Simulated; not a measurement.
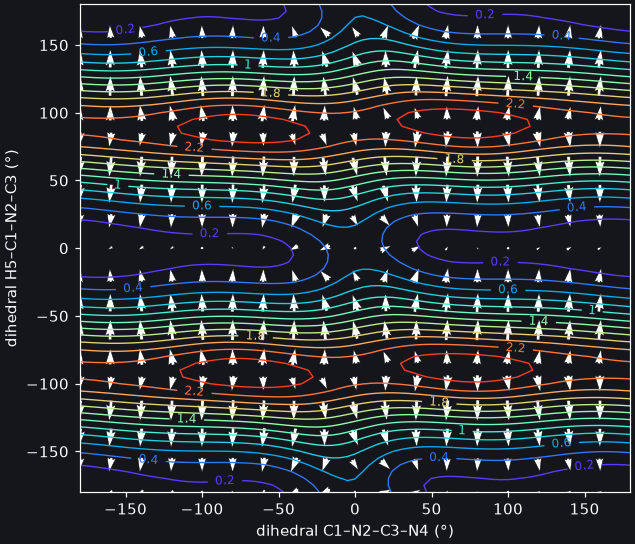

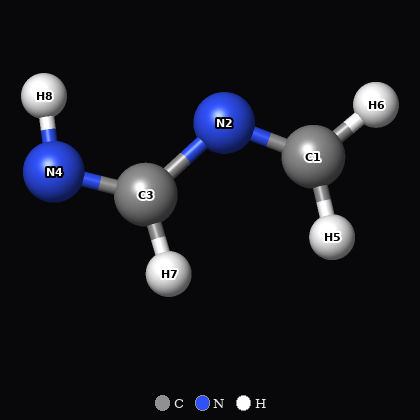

Energy landscape of C₂H₄N₂, SMILES C=NC=N. 
- Coordinates scanned: (1) dihedral C1–N2–C3–N4; (2) dihedral H5–C1–N2–C3.
- Nothing is relaxed (all other coordinates rigid).
- Grid: 18 × 18 points; 164 points were computed and 160 follow by symmetry.
- Points are written as (first, second).
- Energies are in eV, from the lowest grid point.
- The dihedral twists a double bond; near 90° a spin-restricted reference is unreliable.
- These are results of RHF/def2-TZVP, not measurements.

Drawn: contour lines labelled in eV (none above 2.6), arrows along the force (downhill), their lengths compressed. Between grid points the surface is interpolated. The second picture is the structure at the lowest point.

Describe this landscape.

The lowest grid point is at (−180°, 0°). There are further wells near (−180°, −180°) (0.024 eV above the lowest at that grid point); (−80°, −180°) (0.16 eV above the lowest at that grid point). The highest grid point, (−60°, −100°), lies 2.47 eV above the lowest. Round the minimum the valley is somewhat tilted: raising dihedral C1–N2–C3–N4 shifts the best value of dihedral H5–C1–N2–C3 downwards (coupling k₁₂/√(k₁₁k₂₂) about 0.2).

Grid values (eV):

```tsv
dihedral H5–C1–N2–C3 ↓, dihedral C1–N2–C3–N4 →	−180	−140	−100	−60	−20	20	60	100	140
160	0.20	0.24	0.33	0.30	0.48	0.68	0.39	0.36	0.31
120	1.46	1.44	1.59	1.57	1.53	1.79	1.78	1.68	1.59
80	2.14	2.24	2.38	2.45	2.31	2.19	2.34	2.32	2.14
40	0.69	0.82	0.88	0.95	1.11	0.86	0.79	0.82	0.70
0	0.00	0.07	0.14	0.14	0.39	0.39	0.14	0.14	0.07
−40	0.69	0.70	0.82	0.79	0.86	1.11	0.95	0.88	0.82
−80	2.14	2.14	2.32	2.34	2.19	2.31	2.45	2.38	2.24
−120	1.46	1.59	1.68	1.78	1.79	1.53	1.57	1.59	1.44
−160	0.20	0.31	0.36	0.39	0.68	0.48	0.30	0.33	0.24
```

The table holds every second grid line.

Each point was launched as `dft run input.yaml --threads 1 --pin off --max-ram 2560MiB --backend cpu --events-out ev --progress --plain --runs-dir out`. Time for the 164 points that were run: 12 min on 1 thread of Arm Neoverse N1, with other jobs on the host.
